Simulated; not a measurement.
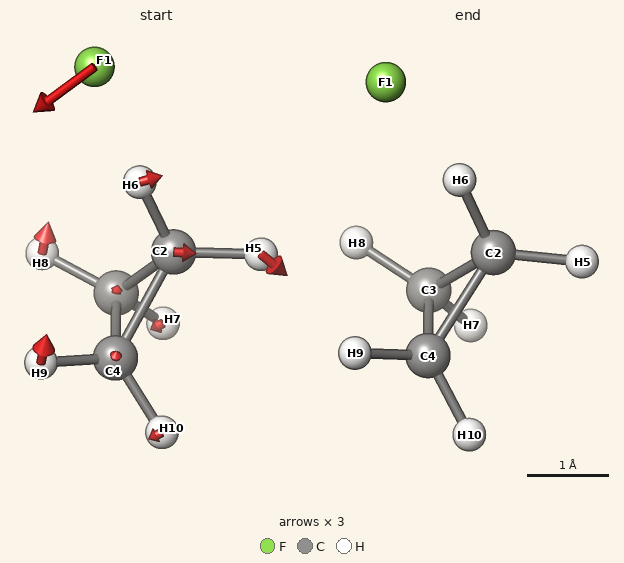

The structure of C3H6F (charge −1) (coarse preliminary run) before (left) and after (right) a relaxation, at one scale. The red arrows give the displacements, magnified 3 times.

A ball-and-stick model, seen from a free direction.

Method: RKS PBE-D4/def2-SVPD. Settings: force threshold 0.03 eV/Å; at most 250 steps.

Question: Summarise the run.

Answer: The atom that moves furthest after the best rigid fit is F1 (0.34 Å). Largest moves by element: F 0.34 Å, H 0.16 Å, C 0.10 Å. Some distances before and after: C2–H6 1.101 → 1.139 Å, C2–H5 1.082 → 1.103 Å, C3–C4 1.499 → 1.516 Å, C2–C3 1.495 → 1.512 Å. Bond angles that change, for instance: H5–C2–H6 113.9° → 118.3°, C3–C2–H6 119.0° → 116.0°. The energy falls by 7.86 kJ/mol in 4 geometry steps. Largest force component: 0.86 eV/Å at the start, 0.03 eV/Å at the end.

Timing: the run behind this (10 atoms in its input) took 5.5 s of wall time on 4 threads of Arm Neoverse V2. Command: `dft run in.yaml --threads 4 --pin off --events-out ev --progress --plain --max-ram 9574MiB`. The host was shared, and the program was a development build.
